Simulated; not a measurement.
# Run report: SiNH$_{6}$ClOF$_{2}$, molecular dynamics (part 1 of 3)

SiNH$_{6}$ClOF$_{2}$, computed with RKS PBE0/6-31G*.

It belongs to a series of runs on one base structure; here: dynamics from the highest image of the converged band.

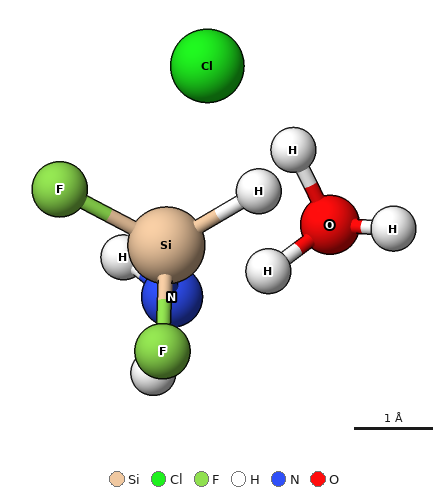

**Figure 1.** The starting structure (ball-and-stick view, seen at a tilt). Bond lengths as drawn: F–Si 1.59 to 1.61 Å, H–N 1.02 Å, H–O 0.97 to 1.12 Å, H–Si 1.46 Å and N–Si 1.78 Å.

### Input file
```yaml
crystal:
  periodic: [false, false, false]
  atoms:
    - { symbol: Si, position_ang: [-0.948348, 0.74907, -0.812688] }
    - { symbol: Cl, position_ang: [2.050187, 0.575424, -0.818504] }
    - { symbol: F, position_ang: [-0.804682, 0.793579, -2.393829] }
    - { symbol: F, position_ang: [-2.530491, 0.763495, -0.522506] }
    - { symbol: H, position_ang: [-0.402811, 1.898785, -0.090722] }
    - { symbol: H, position_ang: [0.323697, -0.71766, 0.985328] }
    - { symbol: "N", position_ang: [-0.53688, -0.8538, -0.148249] }
    - { symbol: H, position_ang: [1.792625, -0.065526, 0.7439] }
    - { symbol: O, position_ang: [1.249395, -0.536417, 1.58882] }
    - { symbol: H, position_ang: [-1.37236, -1.417568, 0.004991] }
    - { symbol: H, position_ang: [0.09385, -1.353034, -0.777508] }
    - { symbol: H, position_ang: [1.085821, 0.163751, 2.240967] }
basis:
  gaussian: { orbitals: "6-31G*" }
hamiltonian:
  xc: pbe0
md:
  timestep: 0.5
  n_steps: 200
  ensemble: nve
  temperature: 100.0
  initial_velocities: maxwell_boltzmann
  seed: 8302
```

Run as:
```bash
dft run input.yaml --threads 2 --pin off --max-ram 3072MiB --backend cpu --events-out ev --progress --plain --runs-dir out
```

### Output
```
Engine: dft, x86_64-unknown-linux-gnu
Functional definition: PBE0
  parameter a = 0.25
  parameter kappa = 0.804
  parameter beta = 0.06672455060314922
  exchange = (1 - a)*pbe_x(kappa = kappa, mu = beta*pi^2/3) + a*exact_x
  correlation = pbe_c(beta = beta)
1132 factors; integrals over basis functions are off by at most 4.3e-4 eV
mean field evaluation 1: about -29448.5990 eV, gradient 6.3e1 eV
mean field evaluation 2: about -29445.3503 eV, gradient 7.7e1 eV
mean field evaluation 4: about -29455.2992 eV, gradient 1.7e0 eV
mean field evaluation 8: about -29455.3328 eV, gradient 1.4e-1 eV
mean field evaluation 16: about -29455.3329 eV, gradient 4.8e-5 eV
mean field -29455.33286624 eV, -1082.4635172928 hartree, gradient 4.8e-5 eV, S^2 0.000000; 0 other end points of the search recorded, 0 dependent functions left out
the calculation of the forces begins
reference -29455.33289346 eV, -1082.4635182931 hartree; 35, 35 occupied and 75, 75 virtual orbitals, 1132 factors
md step     0: t =     0.00 fs  T =   100.0 K  F+E_penalty+E_count = -29455.33286624 eV  E_kin = 0.129260 eV  conserved = -29455.20360625 eV  (25 SCF iters)
these checks for a lower state are left out or cut short: starts, cluster_reference, orbital_swaps, neighbouring_geometries, increment
1132 factors; integrals over basis functions are off by at most 4.3e-4 eV
mean field -29455.33029050 eV, -1082.4634226358 hartree, gradient 2.1e-5 eV, S^2 0.000000; 0 other end points of the search recorded, 0 dependent functions left out
the calculation of the forces begins
reference -29455.33031771 eV, -1082.4634236360 hartree; 35, 35 occupied and 75, 75 virtual orbitals, 1132 factors
md step     1: t =     0.50 fs  T =    98.1 K  F+E_penalty+E_count = -29455.33029050 eV  E_kin = 0.126748 eV  conserved = -29455.20354234 eV  (23 SCF iters)
[... from here on the SCF iterations and repeated set-up lines of each step are left out, up to the last step ...]
md step     2: t =     1.00 fs  T =    92.9 K  F+E_penalty+E_count = -29455.32350685 eV  E_kin = 0.120106 eV  conserved = -29455.20340082 eV  (24 SCF iters)
md step     3: t =     1.50 fs  T =    86.2 K  F+E_penalty+E_count = -29455.31469419 eV  E_kin = 0.111455 eV  conserved = -29455.20323953 eV  (23 SCF iters)
md step     4: t =     2.00 fs  T =    79.9 K  F+E_penalty+E_count = -29455.30636857 eV  E_kin = 0.103254 eV  conserved = -29455.20311445 eV  (24 SCF iters)
md step     5: t =     2.50 fs  T =    75.4 K  F+E_penalty+E_count = -29455.30049540 eV  E_kin = 0.097432 eV  conserved = -29455.20306389 eV  (24 SCF iters)
md step     6: t =     3.00 fs  T =    73.3 K  F+E_penalty+E_count = -29455.29787525 eV  E_kin = 0.094775 eV  conserved = -29455.20309994 eV  (22 SCF iters)
md step     7: t =     3.50 fs  T =    73.3 K  F+E_penalty+E_count = -29455.29794616 eV  E_kin = 0.094739 eV  conserved = -29455.20320706 eV  (24 SCF iters)
md step     8: t =     4.00 fs  T =    74.0 K  F+E_penalty+E_count = -29455.29903523 eV  E_kin = 0.095690 eV  conserved = -29455.20334521 eV  (24 SCF iters)
md step     9: t =     4.50 fs  T =    73.9 K  F+E_penalty+E_count = -29455.29900114 eV  E_kin = 0.095542 eV  conserved = -29455.20345936 eV  (24 SCF iters)
md step    10: t =     5.00 fs  T =    71.6 K  F+E_penalty+E_count = -29455.29610285 eV  E_kin = 0.092606 eV  conserved = -29455.20349714 eV  (25 SCF iters)
md step    11: t =     5.50 fs  T =    66.8 K  F+E_penalty+E_count = -29455.28980855 eV  E_kin = 0.086377 eV  conserved = -29455.20343183 eV  (24 SCF iters)
md step    12: t =     6.00 fs  T =    60.3 K  F+E_penalty+E_count = -29455.28118370 eV  E_kin = 0.077900 eV  conserved = -29455.20328348 eV  (23 SCF iters)
md step    13: t =     6.50 fs  T =    53.7 K  F+E_penalty+E_count = -29455.27256276 eV  E_kin = 0.069445 eV  conserved = -29455.20311756 eV  (24 SCF iters)
md step    14: t =     7.00 fs  T =    49.1 K  F+E_penalty+E_count = -29455.26652358 eV  E_kin = 0.063506 eV  conserved = -29455.20301760 eV  (23 SCF iters)
md step    15: t =     7.50 fs  T =    47.6 K  F+E_penalty+E_count = -29455.26460847 eV  E_kin = 0.061571 eV  conserved = -29455.20303785 eV  (23 SCF iters)
md step    16: t =     8.00 fs  T =    49.0 K  F+E_penalty+E_count = -29455.26650443 eV  E_kin = 0.063336 eV  conserved = -29455.20316862 eV  (23 SCF iters)
md step    17: t =     8.50 fs  T =    51.7 K  F+E_penalty+E_count = -29455.27019213 eV  E_kin = 0.066851 eV  conserved = -29455.20334148 eV  (23 SCF iters)
md step    18: t =     9.00 fs  T =    53.8 K  F+E_penalty+E_count = -29455.27298077 eV  E_kin = 0.069509 eV  conserved = -29455.20347208 eV  (23 SCF iters)
md step    19: t =     9.50 fs  T =    53.6 K  F+E_penalty+E_count = -29455.27280686 eV  E_kin = 0.069303 eV  conserved = -29455.20350420 eV  (24 SCF iters)
md step    20: t =    10.00 fs  T =    50.8 K  F+E_penalty+E_count = -29455.26911007 eV  E_kin = 0.065677 eV  conserved = -29455.20343329 eV  (24 SCF iters)
md step    21: t =    10.50 fs  T =    46.1 K  F+E_penalty+E_count = -29455.26293661 eV  E_kin = 0.059640 eV  conserved = -29455.20329695 eV  (26 SCF iters)
md step    22: t =    11.00 fs  T =    41.2 K  F+E_penalty+E_count = -29455.25637738 eV  E_kin = 0.053226 eV  conserved = -29455.20315169 eV  (24 SCF iters)
md step    23: t =    11.50 fs  T =    37.6 K  F+E_penalty+E_count = -29455.25169010 eV  E_kin = 0.048640 eV  conserved = -29455.20304975 eV  (22 SCF iters)
md step    24: t =    12.00 fs  T =    36.7 K  F+E_penalty+E_count = -29455.25047116 eV  E_kin = 0.047447 eV  conserved = -29455.20302407 eV  (23 SCF iters)
md step    25: t =    12.50 fs  T =    38.7 K  F+E_penalty+E_count = -29455.25312476 eV  E_kin = 0.050043 eV  conserved = -29455.20308157 eV  (24 SCF iters)
md step    26: t =    13.00 fs  T =    43.0 K  F+E_penalty+E_count = -29455.25874386 eV  E_kin = 0.055539 eV  conserved = -29455.20320437 eV  (24 SCF iters)
md step    27: t =    13.50 fs  T =    48.0 K  F+E_penalty+E_count = -29455.26540612 eV  E_kin = 0.062054 eV  conserved = -29455.20335195 eV  (23 SCF iters)
md step    28: t =    14.00 fs  T =    52.1 K  F+E_penalty+E_count = -29455.27081842 eV  E_kin = 0.067347 eV  conserved = -29455.20347187 eV  (23 SCF iters)
md step    29: t =    14.50 fs  T =    53.9 K  F+E_penalty+E_count = -29455.27314602 eV  E_kin = 0.069631 eV  conserved = -29455.20351513 eV  (25 SCF iters)
md step    30: t =    15.00 fs  T =    52.8 K  F+E_penalty+E_count = -29455.27176996 eV  E_kin = 0.068313 eV  conserved = -29455.20345710 eV  (25 SCF iters)
md step    31: t =    15.50 fs  T =    49.8 K  F+E_penalty+E_count = -29455.26764499 eV  E_kin = 0.064329 eV  conserved = -29455.20331617 eV  (23 SCF iters)
md step    32: t =    16.00 fs  T =    46.3 K  F+E_penalty+E_count = -29455.26298876 eV  E_kin = 0.059834 eV  conserved = -29455.20315496 eV  (23 SCF iters)
md step    33: t =    16.50 fs  T =    44.3 K  F+E_penalty+E_count = -29455.26030499 eV  E_kin = 0.057251 eV  conserved = -29455.20305388 eV  (23 SCF iters)
md step    34: t =    17.00 fs  T =    44.9 K  F+E_penalty+E_count = -29455.26115323 eV  E_kin = 0.058087 eV  conserved = -29455.20306664 eV  (24 SCF iters)
md step    35: t =    17.50 fs  T =    48.1 K  F+E_penalty+E_count = -29455.26533870 eV  E_kin = 0.062153 eV  conserved = -29455.20318605 eV  (23 SCF iters)
md step    36: t =    18.00 fs  T =    52.4 K  F+E_penalty+E_count = -29455.27102171 eV  E_kin = 0.067673 eV  conserved = -29455.20334859 eV  (23 SCF iters)
md step    37: t =    18.50 fs  T =    55.9 K  F+E_penalty+E_count = -29455.27568011 eV  E_kin = 0.072206 eV  conserved = -29455.20347386 eV  (24 SCF iters)
md step    38: t =    19.00 fs  T =    57.1 K  F+E_penalty+E_count = -29455.27733880 eV  E_kin = 0.073830 eV  conserved = -29455.20350904 eV  (23 SCF iters)
md step    39: t =    19.50 fs  T =    55.7 K  F+E_penalty+E_count = -29455.27539818 eV  E_kin = 0.071949 eV  conserved = -29455.20344962 eV  (24 SCF iters)
md step    40: t =    20.00 fs  T =    52.1 K  F+E_penalty+E_count = -29455.27073379 eV  E_kin = 0.067404 eV  conserved = -29455.20333028 eV  (23 SCF iters)
md step    41: t =    20.50 fs  T =    47.9 K  F+E_penalty+E_count = -29455.26517405 eV  E_kin = 0.061971 eV  conserved = -29455.20320340 eV  (24 SCF iters)
md step    42: t =    21.00 fs  T =    44.5 K  F+E_penalty+E_count = -29455.26069182 eV  E_kin = 0.057576 eV  conserved = -29455.20311560 eV  (24 SCF iters)
md step    43: t =    21.50 fs  T =    43.0 K  F+E_penalty+E_count = -29455.25865929 eV  E_kin = 0.055563 eV  conserved = -29455.20309596 eV  (23 SCF iters)
md step    44: t =    22.00 fs  T =    43.5 K  F+E_penalty+E_count = -29455.25938247 eV  E_kin = 0.056233 eV  conserved = -29455.20314985 eV  (26 SCF iters)
md step    45: t =    22.50 fs  T =    45.5 K  F+E_penalty+E_count = -29455.26201125 eV  E_kin = 0.058752 eV  conserved = -29455.20325953 eV  (23 SCF iters)
md step    46: t =    23.00 fs  T =    47.5 K  F+E_penalty+E_count = -29455.26482514 eV  E_kin = 0.061437 eV  conserved = -29455.20338780 eV  (24 SCF iters)
md step    47: t =    23.50 fs  T =    48.2 K  F+E_penalty+E_count = -29455.26583266 eV  E_kin = 0.062347 eV  conserved = -29455.20348569 eV  (25 SCF iters)
md step    48: t =    24.00 fs  T =    46.4 K  F+E_penalty+E_count = -29455.26354781 eV  E_kin = 0.060041 eV  conserved = -29455.20350695 eV  (25 SCF iters)
md step    49: t =    24.50 fs  T =    42.0 K  F+E_penalty+E_count = -29455.25770253 eV  E_kin = 0.054273 eV  conserved = -29455.20342921 eV  (25 SCF iters)
md step    50: t =    25.00 fs  T =    35.8 K  F+E_penalty+E_count = -29455.24956787 eV  E_kin = 0.046295 eV  conserved = -29455.20327308 eV  (24 SCF iters)
md step    51: t =    25.50 fs  T =    29.8 K  F+E_penalty+E_count = -29455.24160569 eV  E_kin = 0.038502 eV  conserved = -29455.20310343 eV  (24 SCF iters)
md step    52: t =    26.00 fs  T =    25.9 K  F+E_penalty+E_count = -29455.23645492 eV  E_kin = 0.033453 eV  conserved = -29455.20300173 eV  (24 SCF iters)
md step    53: t =    26.50 fs  T =    25.3 K  F+E_penalty+E_count = -29455.23568818 eV  E_kin = 0.032669 eV  conserved = -29455.20301928 eV  (24 SCF iters)
md step    54: t =    27.00 fs  T =    27.8 K  F+E_penalty+E_count = -29455.23903706 eV  E_kin = 0.035892 eV  conserved = -29455.20314468 eV  (24 SCF iters)
md step    55: t =    27.50 fs  T =    31.9 K  F+E_penalty+E_count = -29455.24456945 eV  E_kin = 0.041260 eV  conserved = -29455.20330968 eV  (25 SCF iters)
md step    56: t =    28.00 fs  T =    35.8 K  F+E_penalty+E_count = -29455.24971342 eV  E_kin = 0.046280 eV  conserved = -29455.20343375 eV  (24 SCF iters)
md step    57: t =    28.50 fs  T =    37.9 K  F+E_penalty+E_count = -29455.25249714 eV  E_kin = 0.049031 eV  conserved = -29455.20346627 eV  (24 SCF iters)
md step    58: t =    29.00 fs  T =    37.9 K  F+E_penalty+E_count = -29455.25234905 eV  E_kin = 0.048945 eV  conserved = -29455.20340441 eV  (23 SCF iters)
md step    59: t =    29.50 fs  T =    36.3 K  F+E_penalty+E_count = -29455.25016683 eV  E_kin = 0.046882 eV  conserved = -29455.20328474 eV  (24 SCF iters)
md step    60: t =    30.00 fs  T =    34.5 K  F+E_penalty+E_count = -29455.24777981 eV  E_kin = 0.044621 eV  conserved = -29455.20315846 eV  (24 SCF iters)
md step    61: t =    30.50 fs  T =    34.1 K  F+E_penalty+E_count = -29455.24715136 eV  E_kin = 0.044080 eV  conserved = -29455.20307168 eV  (24 SCF iters)
md step    62: t =    31.00 fs  T =    36.0 K  F+E_penalty+E_count = -29455.24964266 eV  E_kin = 0.046589 eV  conserved = -29455.20305353 eV  (23 SCF iters)
md step    63: t =    31.50 fs  T =    40.6 K  F+E_penalty+E_count = -29455.25554123 eV  E_kin = 0.052430 eV  conserved = -29455.20311103 eV  (23 SCF iters)
md step    64: t =    32.00 fs  T =    47.0 K  F+E_penalty+E_count = -29455.26394501 eV  E_kin = 0.060717 eV  conserved = -29455.20322836 eV  (23 SCF iters)
md step    65: t =    32.50 fs  T =    53.9 K  F+E_penalty+E_count = -29455.27301865 eV  E_kin = 0.069650 eV  conserved = -29455.20336886 eV  (25 SCF iters)
md step    66: t =    33.00 fs  T =    59.6 K  F+E_penalty+E_count = -29455.28058350 eV  E_kin = 0.077101 eV  conserved = -29455.20348207 eV  (27 SCF iters)
md step    67: t =    33.50 fs  T =    63.0 K  F+E_penalty+E_count = -29455.28491527 eV  E_kin = 0.081397 eV  conserved = -29455.20351868 eV  (25 SCF iters)
md step    68: t =    34.00 fs  T =    63.5 K  F+E_penalty+E_count = -29455.28549912 eV  E_kin = 0.082045 eV  conserved = -29455.20345407 eV  (25 SCF iters)
md step    69: t =    34.50 fs  T =    62.0 K  F+E_penalty+E_count = -29455.28338731 eV  E_kin = 0.080079 eV  conserved = -29455.20330841 eV  (24 SCF iters)
md step    70: t =    35.00 fs  T =    60.1 K  F+E_penalty+E_count = -29455.28086550 eV  E_kin = 0.077719 eV  conserved = -29455.20314660 eV  (24 SCF iters)
md step    71: t =    35.50 fs  T =    59.9 K  F+E_penalty+E_count = -29455.28044224 eV  E_kin = 0.077393 eV  conserved = -29455.20304962 eV  (23 SCF iters)
md step    72: t =    36.00 fs  T =    62.3 K  F+E_penalty+E_count = -29455.28361424 eV  E_kin = 0.080547 eV  conserved = -29455.20306754 eV  (23 SCF iters)
md step    73: t =    36.50 fs  T =    67.2 K  F+E_penalty+E_count = -29455.29010550 eV  E_kin = 0.086916 eV  conserved = -29455.20318913 eV  (24 SCF iters)
md step    74: t =    37.00 fs  T =    73.3 K  F+E_penalty+E_count = -29455.29803887 eV  E_kin = 0.094690 eV  conserved = -29455.20334929 eV  (23 SCF iters)
md step    75: t =    37.50 fs  T =    78.5 K  F+E_penalty+E_count = -29455.30491823 eV  E_kin = 0.101448 eV  conserved = -29455.20347001 eV  (23 SCF iters)
md step    76: t =    38.00 fs  T =    81.5 K  F+E_penalty+E_count = -29455.30882066 eV  E_kin = 0.105318 eV  conserved = -29455.20350247 eV  (31 SCF iters)
md step    77: t =    38.50 fs  T =    81.8 K  F+E_penalty+E_count = -29455.30917561 eV  E_kin = 0.105734 eV  conserved = -29455.20344210 eV  (31 SCF iters)
md step    78: t =    39.00 fs  T =    80.1 K  F+E_penalty+E_count = -29455.30686393 eV  E_kin = 0.103543 eV  conserved = -29455.20332065 eV  (30 SCF iters)
md step    79: t =    39.50 fs  T =    77.8 K  F+E_penalty+E_count = -29455.30374533 eV  E_kin = 0.100560 eV  conserved = -29455.20318578 eV  (30 SCF iters)
md step    80: t =    40.00 fs  T =    76.5 K  F+E_penalty+E_count = -29455.30191508 eV  E_kin = 0.098832 eV  conserved = -29455.20308326 eV  (30 SCF iters)
md step    81: t =    40.50 fs  T =    77.3 K  F+E_penalty+E_count = -29455.30297747 eV  E_kin = 0.099932 eV  conserved = -29455.20304514 eV  (31 SCF iters)
md step    82: t =    41.00 fs  T =    80.8 K  F+E_penalty+E_count = -29455.30753240 eV  E_kin = 0.104449 eV  conserved = -29455.20308375 eV  (30 SCF iters)
md step    83: t =    41.50 fs  T =    86.5 K  F+E_penalty+E_count = -29455.31498437 eV  E_kin = 0.111796 eV  conserved = -29455.20318840 eV  (30 SCF iters)
md step    84: t =    42.00 fs  T =    93.1 K  F+E_penalty+E_count = -29455.32372469 eV  E_kin = 0.120399 eV  conserved = -29455.20332567 eV  (30 SCF iters)
md step    85: t =    42.50 fs  T =    99.2 K  F+E_penalty+E_count = -29455.33167089 eV  E_kin = 0.128223 eV  conserved = -29455.20344771 eV  (30 SCF iters)
md step    86: t =    43.00 fs  T =   103.3 K  F+E_penalty+E_count = -29455.33703211 eV  E_kin = 0.133524 eV  conserved = -29455.20350844 eV  (26 SCF iters)
md step    87: t =    43.50 fs  T =   104.9 K  F+E_penalty+E_count = -29455.33903059 eV  E_kin = 0.135544 eV  conserved = -29455.20348637 eV  (29 SCF iters)
md step    88: t =    44.00 fs  T =   104.3 K  F+E_penalty+E_count = -29455.33821809 eV  E_kin = 0.134813 eV  conserved = -29455.20340471 eV  (29 SCF iters)
```

Run time: the PBE0/6-31G* dynamics run behind this (12 atoms in its input) took 8.6 min on 2 threads of AMD EPYC 7R13 (Zen 3), with a peak memory of 0.29 GiB. The host was shared with other jobs. The program was a development build.
